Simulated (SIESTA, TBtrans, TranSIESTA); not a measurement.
# Green-function transport: Sn chain with one H atom in line, part 3 of 5

Aim: the current through Sn chain with one H atom in line as the bias grows, with the potential solved under bias. The current runs along the third cell vector; the first and last atoms are layers of the leads.

SIESTA 5.4.2, TranSIESTA 5.4.2 and TBtrans 5.4.2; PBE, numerical atomic orbitals (SZP), PseudoDojo norm-conserving files converted to PSML; Green functions with half-infinite leads (the session's first sound run).

So far, transmission at the Fermi level: step 4 (transmission at zero bias) 2.85; step 6 (bias 0.2 V) 2.84. Also open channels of the lead: step 4 3.00.

### Step 7. Self-consistent junction under bias, case first run, bias 0.4 V

This step: PBE, numerical atomic orbitals (SZP), PseudoDojo norm-conserving files converted to PSML; open system by non-equilibrium Green functions (TranSIESTA 5.4.2).

The bias moves on to 0.4 V from the last converged density.

The input, DEV.fdf:

```
SystemLabel DEV
NumberOfAtoms 11
NumberOfSpecies 2
%block ChemicalSpeciesLabel
  1 50 Sn
  2 1 H
%endblock ChemicalSpeciesLabel
LatticeConstant 1.0 Ang
%block LatticeVectors
  9.000000 0.000000 0.000000
  0.000000 9.000000 0.000000
  0.000000 0.000000 27.976800
%endblock LatticeVectors
AtomicCoordinatesFormat Ang
%block AtomicCoordinatesAndAtomicSpecies
  4.500000 4.500000 1.375000 1
  4.500000 4.500000 4.125000 1
  4.500000 4.500000 6.875000 1
  4.500000 4.500000 9.625000 1
  4.500000 4.500000 12.375000 1
  4.500000 4.500000 13.988400 2
  4.500000 4.500000 15.601800 1
  4.500000 4.500000 18.351800 1
  4.500000 4.500000 21.101800 1
  4.500000 4.500000 23.851800 1
  4.500000 4.500000 26.601800 1
%endblock AtomicCoordinatesAndAtomicSpecies
XC.Functional GGA
XC.Authors PBE
PAO.BasisSize SZP
PAO.EnergyShift 0.01 Ry
PAO.SplitNorm 0.15
Mesh.Cutoff 250 Ry
ElectronicTemperature 300 K
Spin non-polarized
MaxSCFIterations 120
SCF.MustConverge true
SCF.DM.Tolerance 0.002
SCF.H.Tolerance 0.03 eV
TS.SCF.DM.Tolerance 0.0001
TS.SCF.H.Tolerance 3.675e-04 Ry
SCF.Mixer.Method Pulay
SCF.Mixer.Weight 0.1
SCF.Mixer.History 4
WriteMullikenPop 1
%block kgrid.MonkhorstPack
  1 0 0 0.0
  0 1 0 0.0
  0 0 6 0.0
%endblock kgrid.MonkhorstPack
%block TS.Elecs
  Left
  Right
%endblock TS.Elecs
%block TS.Elec.Left
  HS ELEC.TSHS
  DM-init bulk
  chemical-potential Left
  semi-inf-direction -A3
  electrode-position 1
  bulk true
  Eta 0.0001 eV
  Out-of-core true
  tbt.Out-of-core false
%endblock TS.Elec.Left
%block TS.Elec.Right
  HS ELEC.TSHS
  DM-init bulk
  chemical-potential Right
  semi-inf-direction +A3
  electrode-position end -1
  bulk true
  Eta 0.0001 eV
  Out-of-core true
  tbt.Out-of-core false
%endblock TS.Elec.Right
%block TS.ChemPots
  Left
  Right
%endblock TS.ChemPots
%block TS.ChemPot.Left
  mu V/2
  contour.eq
    begin
      C-Left
      T-Left
    end
%endblock TS.ChemPot.Left
%block TS.Contour.C-Left
  part circle
  from -50.0 eV + V/2 to -10 kT + V/2
  points 25
  method g-legendre
%endblock TS.Contour.C-Left
%block TS.Contour.T-Left
  part tail
  from prev to inf
  points 10
  method g-fermi
%endblock TS.Contour.T-Left
%block TS.ChemPot.Right
  mu -V/2
  contour.eq
    begin
      C-Right
      T-Right
    end
%endblock TS.ChemPot.Right
%block TS.Contour.C-Right
  part circle
  from -50.0 eV - V/2 to -10 kT - V/2
  points 25
  method g-legendre
%endblock TS.Contour.C-Right
%block TS.Contour.T-Right
  part tail
  from prev to inf
  points 10
  method g-fermi
%endblock TS.Contour.T-Right
TS.Elecs.Neglect.Principal true
TS.Contours.Eq.Pole 2.5 eV
%block TS.Contours.nEq
  neq
%endblock TS.Contours.nEq
%block TS.Contour.nEq.neq
  part line
  from -|V|/2 - 5 kT to |V|/2 + 5 kT
  delta 0.02 eV
  method mid-rule
%endblock TS.Contour.nEq.neq
SaveElectrostaticPotential true
DM.UseSaveDM true
SolutionMethod transiesta
TS.Voltage 0.4 eV
TS.SCF.dQ.Converge false
TS.Contours.nEq.Eta 0.005 eV
```

Started as:

```console
$ OMP_NUM_THREADS=1 mpirun -n 2 siesta DEV.fdf > main.scf0.4.out
```

What it wrote:

```text
[...]
initatomlists: Number of atoms, orbitals, and projectors:     11   144   185
siesta: k-grid: Number of k-points = 4
ts: Voltage                                         =    0.4000 Volts
Attempting to read DM, EDM from TSDE file... Succeeded...
InitMesh: MESH = 90 x 90 x 270 = 2187000
[...]
iscf     Eharris(eV)        E_KS(eV)     FreeEng(eV)     dDmax    Ef(eV) dHmax(eV)
[...]
ts-scf:    6   -25452.156055   -25452.152724   -25452.152724  0.000951 -4.339124  0.011448
ts-q:    56.166    41.129     0.835    41.129     0.862 -0.681E-02
[...]
ts-q:    56.166    41.129     0.835    41.129     0.862 -0.730E-02
ts-scf:    9   -25452.157059   -25452.155295   -25452.155295  0.000074 -4.339124  0.004386
[...]
SCF Convergence by DM+H criterion
max |DM_out - DM_in|         :     0.0000740178
max |H_out - H_in|      (eV) :     0.0043863349
     Q(TS) - Q(dev)          :    -0.0073039368
SCF cycle converged after 9 iterations
Total charge                  [Q]  :    140.99270
Excess charge                [dQ]  : -7.30394E-03
siesta:         Total =  -21429.941931
siesta:         Fermi =      -4.339124
dhscf: Vacuum level (max, mean) =    0.244587    0.007800 eV
Job completed
```

Wall time 14 s (2 MPI ranks of Arm Neoverse V2, shared host); peak memory 0.64 GiB.

The potential energy less that at 0 V, bias 0.4 V oscillates, so the rows of the table below give means over windows of 2.5 Å about each position, cut where the curve ends. Its maxima inside the range that stand out by 2 % of the span (Å: eV): 7.0: 0.150, 12.1: 0.0422, 18.1: -0.0221, 22.9: -0.153. Its minima: 5.5: 0.137, 9.6: -0.00217, 15.5: -0.0587, 20.8: -0.177.

Electrostatic, mean over the points within 1.5 Å of the atoms' projections. The potential energy less that at 0 V, bias 0.4 V by z; means over each step:

```csv
z (Å),"potential energy less that at 0 V, bias 0.4 V (eV)"
0.0,0.192
2.5,0.167
5.0,0.142
7.5,0.122
10.0,0.0148
12.5,0.0249
15.0,-0.0447
17.5,-0.0331
20.0,-0.128
22.5,-0.158
25.0,-0.167
27.5,-0.190
```

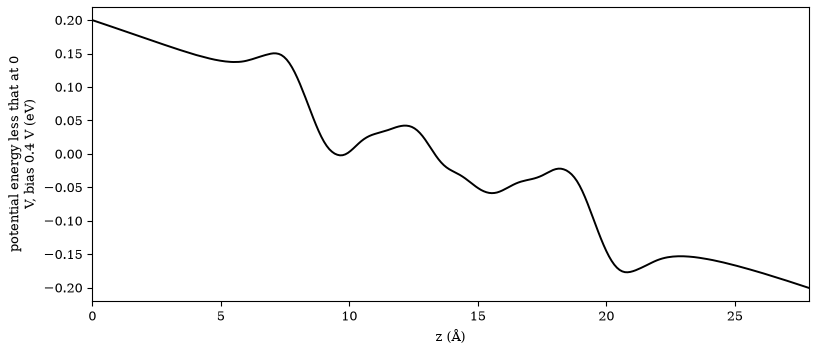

Potential energy less that at 0 V, bias 0.4 V against z.

The open region is not held to a fixed charge; it ends 0.0073 electron under neutrality, which is small. Over a third of the bias falls in the electrode layers or within 2 Å of them; a longer scattering region was not tried.

### Step 8. Transmission and current under bias, case first run, bias 0.4 V

This step: PBE, numerical atomic orbitals (SZP), PseudoDojo norm-conserving files converted to PSML; open system by non-equilibrium Green functions (TBtrans 5.4.2).

The input, TBT.fdf:

```
TS.Voltage 0.4 eV
%block TBT.k
  1 0 0 0.0
  0 1 0 0.0
  0 0 1 0.0
%endblock TBT.k
%block TBT.Contour.line
  from -2.0125 eV to 2.0125 eV
  delta 0.025 eV
  method mid-rule
%endblock TBT.Contour.line
TBT.T.Bulk true
TBT.DOS.Gf true
TBT.T.Eig 3
TBT.Elecs.Eta 0.0001 eV
TBT.DOS.A true
TBT.Current.Orb true
%include DEV.fdf
```

Started as:

```console
$ OMP_NUM_THREADS=1 mpirun -n 2 tbtrans TBT.fdf > main.tbt0.4.out
```

What it wrote:

```text
[set-up: chosen lines alone; mixer, timer, moment and ruler lines and repeats of a warning are left out throughout]
                           *  WELCOME TO TBtrans  *
reinit: Reading from file TBT.fdf
reinit: System Label: DEV
tbt: Number of transport k-points = 1
tbt: Electronic temperature (reference)             =  300.0000 K
tbt: Voltage                                        =    0.4000 Volts
tbt:           >> Electrodes <<
tbt: >> Left
tbt:   Chemical shift                               =    0.200000 eV
tbt:   Electronic temperature                       =  300.000000 K
[...]
tbt:   Chemical shift                               =   -0.200000 eV
tbt:   Electronic temperature                       =  300.000000 K
tbt:   Electrode self-energy imaginary Eta          =  0.1000E-03 eV
ts:              >> TBtrans contour <<
 Left principal cell is perfect!
 Right principal cell is perfect!
Region (5): [A]-device
  [ 4 -- 8 ]
  [ 1 -- 3 ]
  [ 4 -- 5 ]
  [ 9 -- 11 ]
  [ 7 -- 8 ]
Region (2): [TRI] device region
tbt: [memory] sum of electrode and sparse: 471.094 kB
tbt: Estimated file size of DEV.TBT.nc: 2.120 MB
[...]
Currents (ensure entire Fermi function window):
Left -> Right, V [V] / I [A]: 0.400000     V / 0.436864E-04 A
Left -> Right, V [V] / P [W]: 0.400000     V / -.876758E-05 W
```

It took 1.5 s on 2 MPI ranks; peak memory 0.19 GiB.

One spin; bias 0.4 V. The transmission by energy, zero at the mean Fermi level:

```csv
energy (eV),transmission
-2.0000,0.784
-1.7500,0.835
-1.5000,0.867
-1.2500,0.890
-1.0000,0.907
-0.7500,0.920
-0.5000,2.76
-0.2500,2.84
-0.2000,2.84
0.0000,2.82
0.2500,2.79
0.5000,2.76
0.7500,2.73
1.0000,2.70
1.2500,2.66
1.5000,2.62
1.7500,2.57
2.0000,2.53
```

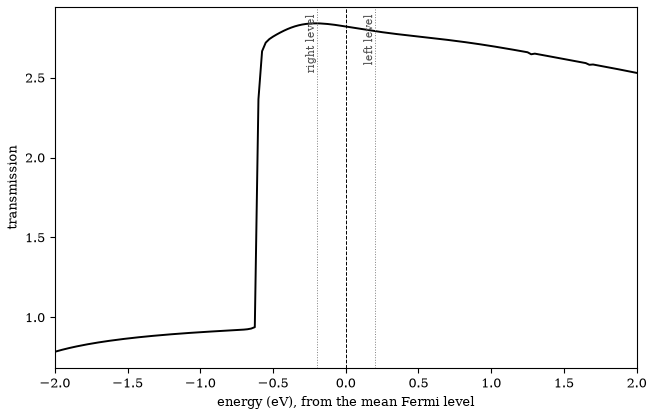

Transmission, plotted against energy.

The current is 87.4 μA for both spins, so I/V is 2.82 G0. TBtrans prints one spin, half of that.

### Step 9. Self-consistent junction under bias, case first run, bias 0.6 V

This step: PBE, numerical atomic orbitals (SZP), PseudoDojo norm-conserving files converted to PSML; open system by non-equilibrium Green functions (TranSIESTA 5.4.2).

The bias moves on to 0.6 V from the last converged density.

DEV.fdf: that of step 7 with these lines changed.

```diff
@@ -134,3 +134,3 @@
 SolutionMethod transiesta
-TS.Voltage 0.4 eV
+TS.Voltage 0.6 eV
 TS.SCF.dQ.Converge false
```

Started as:

```console
$ OMP_NUM_THREADS=1 mpirun -n 2 siesta DEV.fdf > main.scf0.6.out
```

What it wrote:

```text
[...]
initatomlists: Number of atoms, orbitals, and projectors:     11   144   185
siesta: k-grid: Number of k-points = 4
ts: Voltage                                         =    0.6000 Volts
Attempting to read DM, EDM from TSDE file... Succeeded...
InitMesh: MESH = 90 x 90 x 270 = 2187000
[...]
iscf     Eharris(eV)        E_KS(eV)     FreeEng(eV)     dDmax    Ef(eV) dHmax(eV)
[...]
ts-scf:    9   -25452.017463   -25452.011378   -25452.011378  0.000149 -4.339124  0.008384
ts-q:    56.175    41.129     0.818    41.129     0.862 -0.161E-01
[...]
ts-q:    56.175    41.129     0.817    41.129     0.862 -0.161E-01
ts-scf:   12   -25452.004477   -25452.006787   -25452.006787  0.000097 -4.339124  0.001164
[...]
SCF Convergence by DM+H criterion
max |DM_out - DM_in|         :     0.0000965077
max |H_out - H_in|      (eV) :     0.0011644668
     Q(TS) - Q(dev)          :    -0.0160713475
SCF cycle converged after 12 iterations
Total charge                  [Q]  :    140.98393
Excess charge                [dQ]  : -1.60713E-02
siesta:         Total =  -21429.793423
siesta:         Fermi =      -4.339124
dhscf: Vacuum level (max, mean) =    0.344581   -0.002485 eV
Job completed
```

Wall time 17 s (2 MPI ranks); peak memory 0.65 GiB.

The potential energy less that at 0 V, bias 0.6 V oscillates, so the rows of the table below give means over windows of 2 Å about each position, cut where the curve ends. Its maxima inside the range that stand out by 2 % of the span (Å: eV): 12.1: 0.0708, 18.1: -0.0528, 23.0: -0.233. Its minima: 9.6: -0.0177, 15.5: -0.112, 20.8: -0.273.

Electrostatic, mean over the points within 1.5 Å of the atoms' projections. The potential energy less that at 0 V, bias 0.6 V by z; means over each step:

```csv
z (Å),"potential energy less that at 0 V, bias 0.6 V (eV)"
0,0.290
2,0.258
4,0.216
6,0.196
8,0.128
10,0.00750
12,0.0593
14,-0.0497
16,-0.0979
18,-0.0651
20,-0.212
22,-0.247
24,-0.240
26,-0.266
```

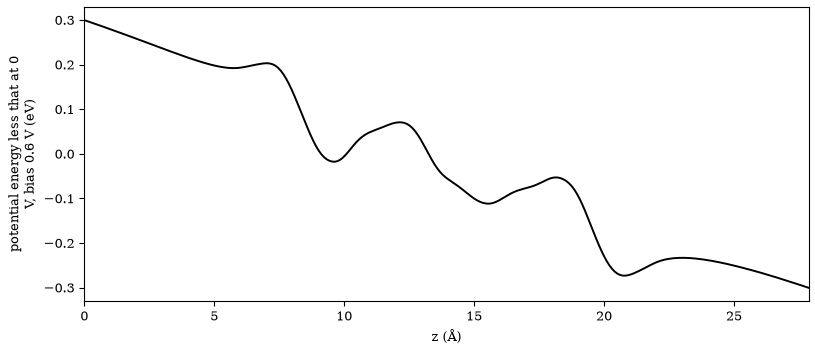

Potential energy less that at 0 V, bias 0.6 V, plotted against z.

The open region is not held to a fixed charge; it ends 0.016 electron under neutrality, which is small. Over a third of the bias falls in the electrode layers or within 2 Å of them; a longer scattering region was not tried.

### Step 10. Transmission and current under bias, case first run, bias 0.6 V

This step: PBE, numerical atomic orbitals (SZP), PseudoDojo norm-conserving files converted to PSML; open system by non-equilibrium Green functions (TBtrans 5.4.2).

TBT.fdf: that of step 8 with these lines changed.

```diff
@@ -1,2 +1,2 @@
-TS.Voltage 0.4 eV
+TS.Voltage 0.6 eV
 %block TBT.k
```

Started as:

```console
$ OMP_NUM_THREADS=1 mpirun -n 2 tbtrans TBT.fdf > main.tbt0.6.out
```

What it wrote:

```text
[set-up: chosen lines alone; mixer, timer, moment and ruler lines and repeats of a warning are left out throughout]
                           *  WELCOME TO TBtrans  *
reinit: Reading from file TBT.fdf
reinit: System Label: DEV
tbt: Number of transport k-points = 1
tbt: Electronic temperature (reference)             =  300.0000 K
tbt: Voltage                                        =    0.6000 Volts
tbt:           >> Electrodes <<
tbt: >> Left
tbt:   Chemical shift                               =    0.300000 eV
tbt:   Electronic temperature                       =  300.000000 K
[...]
tbt:   Chemical shift                               =   -0.300000 eV
tbt:   Electronic temperature                       =  300.000000 K
tbt:   Electrode self-energy imaginary Eta          =  0.1000E-03 eV
ts:              >> TBtrans contour <<
 Left principal cell is perfect!
 Right principal cell is perfect!
Region (5): [A]-device
  [ 4 -- 8 ]
  [ 1 -- 3 ]
  [ 4 -- 5 ]
  [ 9 -- 11 ]
  [ 7 -- 8 ]
Region (2): [TRI] device region
tbt: [memory] sum of electrode and sparse: 471.094 kB
tbt: Estimated file size of DEV.TBT.nc: 2.120 MB
[...]
Currents (ensure entire Fermi function window):
Left -> Right, V [V] / I [A]: 0.600000     V / 0.642889E-04 A
Left -> Right, V [V] / P [W]: 0.600000     V / -.193588E-04 W
```

It took 1.5 s on 2 MPI ranks; peak memory 0.19 GiB.

One spin; bias 0.6 V. The transmission by energy, zero at the mean Fermi level:

```csv
energy (eV),transmission
-2.0000,0.773
-1.7500,0.832
-1.5000,0.867
-1.2500,0.891
-1.0000,0.908
-0.7500,0.922
-0.5000,1.95
-0.2500,2.79
-0.2000,2.79
0.0000,2.77
0.2500,2.74
0.5000,2.74
0.7500,2.73
1.0000,2.71
1.2500,2.67
1.5000,2.62
1.7500,2.57
2.0000,2.53
```

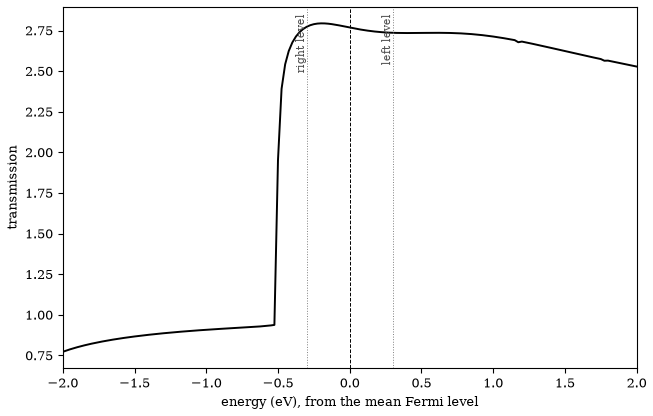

Transmission against energy.

The current is 129 μA for both spins, so I/V is 2.77 G0. TBtrans prints one spin, half of that. By hand: Landauer's sum over the window from -0.3 to 0.3 eV: T at five even points is 2.77, 2.79, 2.77, 2.75, 2.74, Simpson's rule gives a mean of 2.77, and I ≈ 77.48 µS × 2.77 × 0.6 V = 129 μA, with sharp Fermi edges.

### Step 11. Transmission and current under bias, case first run, bias 0.8 V

The self-consistent run for this step, of the same form as before, is left out; it ended after 14 cycles with 0.036 electron out of balance.

TBT.fdf: that of step 10 with these lines changed.

```diff
@@ -1,2 +1,2 @@
-TS.Voltage 0.6 eV
+TS.Voltage 0.8 eV
 %block TBT.k
```

Started as:

```console
$ OMP_NUM_THREADS=1 mpirun -n 2 tbtrans TBT.fdf > main.tbt0.8.out
```

What it wrote:

```text
[set-up: chosen lines alone; mixer, timer, moment and ruler lines and repeats of a warning are left out throughout]
                           *  WELCOME TO TBtrans  *
reinit: Reading from file TBT.fdf
reinit: System Label: DEV
tbt: Number of transport k-points = 1
tbt: Electronic temperature (reference)             =  300.0000 K
tbt: Voltage                                        =    0.8000 Volts
tbt:           >> Electrodes <<
tbt: >> Left
tbt:   Chemical shift                               =    0.400000 eV
tbt:   Electronic temperature                       =  300.000000 K
[...]
tbt:   Chemical shift                               =   -0.400000 eV
tbt:   Electronic temperature                       =  300.000000 K
tbt:   Electrode self-energy imaginary Eta          =  0.1000E-03 eV
ts:              >> TBtrans contour <<
 Left principal cell is perfect!
 Right principal cell is perfect!
Region (5): [A]-device
  [ 4 -- 8 ]
  [ 1 -- 3 ]
  [ 4 -- 5 ]
  [ 9 -- 11 ]
  [ 7 -- 8 ]
Region (2): [TRI] device region
tbt: [memory] sum of electrode and sparse: 471.094 kB
tbt: Estimated file size of DEV.TBT.nc: 2.120 MB
[...]
Currents (ensure entire Fermi function window):
Left -> Right, V [V] / I [A]: 0.800000     V / 0.797534E-04 A
Left -> Right, V [V] / P [W]: 0.800000     V / -.310922E-04 W
```

It took 1.5 s on 2 MPI ranks; peak memory 0.19 GiB.

One spin; bias 0.8 V. Table of transmission by energy, zero at the mean Fermi level:

```csv
energy (eV),transmission
-2.000,0.754
-1.800,0.817
-1.600,0.854
-1.400,0.880
-1.200,0.898
-1.000,0.912
-0.800,0.923
-0.600,0.933
-0.400,1.81
-0.200,2.63
0.000,2.62
0.200,2.63
0.400,2.68
0.600,2.73
0.800,2.76
0.875,2.76
1.000,2.75
1.200,2.72
1.400,2.67
1.600,2.62
1.800,2.57
2.000,2.52
```

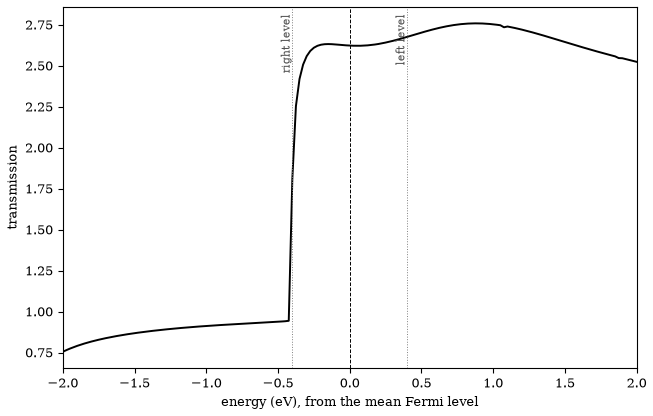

Transmission, plotted against energy.

The current is 160 μA for both spins, so I/V is 2.57 G0. TBtrans prints one spin, half of that.

### Step 12. Transmission and current under bias, case first run, bias 1 V

The self-consistent run for this step, of the same form as before, is left out; it ended after 17 cycles with 0.076 electron out of balance.

TBT.fdf: that of step 11 with these lines changed.

```diff
@@ -1,2 +1,2 @@
-TS.Voltage 0.8 eV
+TS.Voltage 1.0 eV
 %block TBT.k
```

Started as:

```console
$ OMP_NUM_THREADS=1 mpirun -n 2 tbtrans TBT.fdf > main.tbt1.out
```

What it wrote:

```text
[set-up: chosen lines alone; mixer, timer, moment and ruler lines and repeats of a warning are left out throughout]
                           *  WELCOME TO TBtrans  *
reinit: Reading from file TBT.fdf
reinit: System Label: DEV
tbt: Number of transport k-points = 1
tbt: Electronic temperature (reference)             =  300.0000 K
tbt: Voltage                                        =    1.0000 Volts
tbt:           >> Electrodes <<
tbt: >> Left
tbt:   Chemical shift                               =    0.500000 eV
tbt:   Electronic temperature                       =  300.000000 K
[...]
tbt:   Chemical shift                               =   -0.500000 eV
tbt:   Electronic temperature                       =  300.000000 K
tbt:   Electrode self-energy imaginary Eta          =  0.1000E-03 eV
ts:              >> TBtrans contour <<
 Left principal cell is perfect!
 Right principal cell is perfect!
Region (5): [A]-device
  [ 4 -- 8 ]
  [ 1 -- 3 ]
  [ 4 -- 5 ]
  [ 9 -- 11 ]
  [ 7 -- 8 ]
Region (2): [TRI] device region
tbt: [memory] sum of electrode and sparse: 471.094 kB
tbt: Estimated file size of DEV.TBT.nc: 2.120 MB
[...]
Currents (ensure entire Fermi function window):
Left -> Right, V [V] / I [A]:  1.00000     V / 0.804199E-04 A
Left -> Right, V [V] / P [W]:  1.00000     V / -.341433E-04 W
```

Wall time 1.5 s (2 MPI ranks); peak memory 0.2 GiB.

One spin; bias 1 V. Table of transmission by energy, zero at the mean Fermi level:

```csv
energy (eV),transmission
-2.000,0.730
-1.800,0.816
-1.600,0.861
-1.400,0.889
-1.200,0.908
-1.000,0.923
-0.800,0.933
-0.600,0.942
-0.400,0.949
-0.200,2.07
0.000,2.30
0.200,2.46
0.400,2.63
0.600,2.76
0.800,2.83
0.900,2.84
1.000,2.83
1.200,2.77
1.400,2.69
1.600,2.60
1.800,2.52
2.000,2.44
```

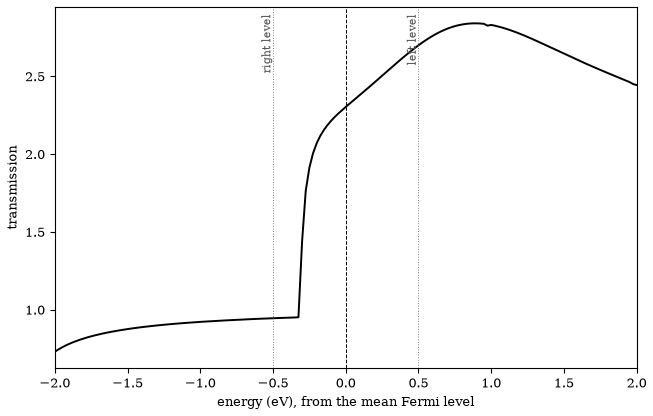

Transmission against energy.

The current is 161 μA for both spins, so I/V is 2.08 G0. TBtrans prints one spin, half of that.

### Step 13. Current against voltage, case first run

This step: PBE, numerical atomic orbitals (SZP), PseudoDojo norm-conserving files converted to PSML; open system by non-equilibrium Green functions (SIESTA post-processed).

The currents of all voltages are gathered, beside the estimate that a fixed zero-bias T(E) would give.

Table of current through one cell, both spins by bias:

```csv
bias (V),self-consistent (μA),from the zero-bias transmission (μA)
0.000,0,0
0.200,44.0,44.1
0.400,87.4,88.2
0.600,129,132
0.800,160,176
1.000,161,220
```

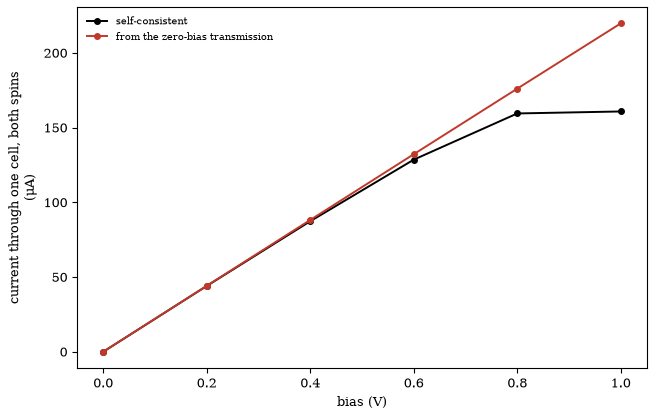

Current through one cell, both spins against bias.

[end of part 3 of 5]

[Logs are printed without paths, hosts, clocks, repeated set-up lines and the standing remarks that a program may print on its own settings, such as how far it seeks lower states.]

[Hosts, paths, dates, database ids (printed as entryN), source tags and the programs' standing remarks are cut or masked in the printed files.]

[The hand estimate by Mott's formula is printed only where it lies within 25 % of the full integral.]
